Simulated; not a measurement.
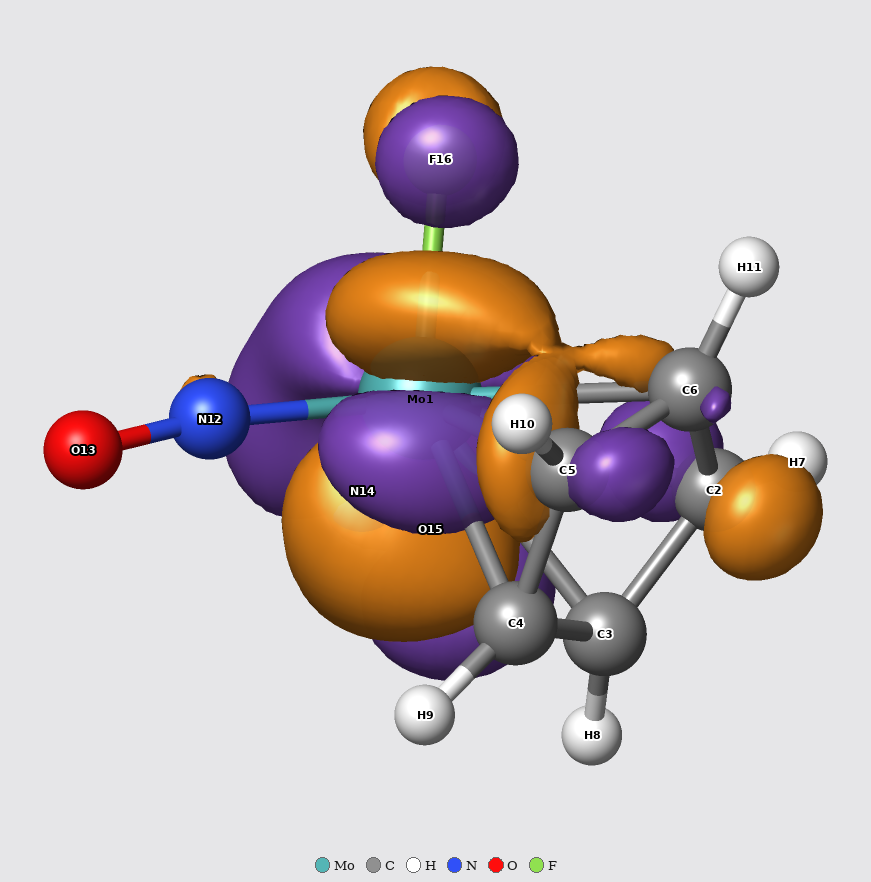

The picture shows: C$_{5}$H$_{5}$FMoN$_{2}$O$_{2}$ (triplet). The LUMO (β) at ±0.1 Å⁻³ᐟ² (orange and purple are the two phases), seen from one side.

Geometry: PBE-D4/def2-SVP; core potentials replace the inner electrons of Mo.

Theory: UKS PBE0-D4/def2-TZVP.

```tsv
atom	x (Å)	y (Å)	z (Å)
Mo	-0.0272	-0.2260	-0.9786
C	-1.3028	0.1035	1.0720
C	-0.2555	1.0849	0.9829
C	1.0029	0.4135	1.0098
C	0.7385	-0.9994	1.0964
C	-0.6829	-1.1757	1.1398
H	-2.3806	0.3068	1.0624
H	-0.4025	2.1693	0.9019
H	1.9936	0.8833	0.9783
H	1.4941	-1.7941	1.1322
H	-1.2039	-2.1412	1.1566
N	1.5406	-0.2491	-1.8587
O	2.6744	-0.2497	-2.2205
N	-0.6712	1.4253	-1.8699
O	-1.6058	2.1762	-1.8279
F	-0.9116	-1.7276	-1.7768
```

**Describe this orbital and give its energy.**

By Hirshfeld shares it lies mainly on Mo1 (about 40 %), O15 (about 20 %), N14 (about 20 %) and F16 (about 10 %). Its energy is −3.60 eV.

The PBE0-D4/def2-TZVP single point behind this (16 atoms in its input) took 12 s of wall time on one NVIDIA H100 GPU, with 2 threads of AMD EPYC 7R13. The host and GPU were shared, so the time is rough. The program was a development build.
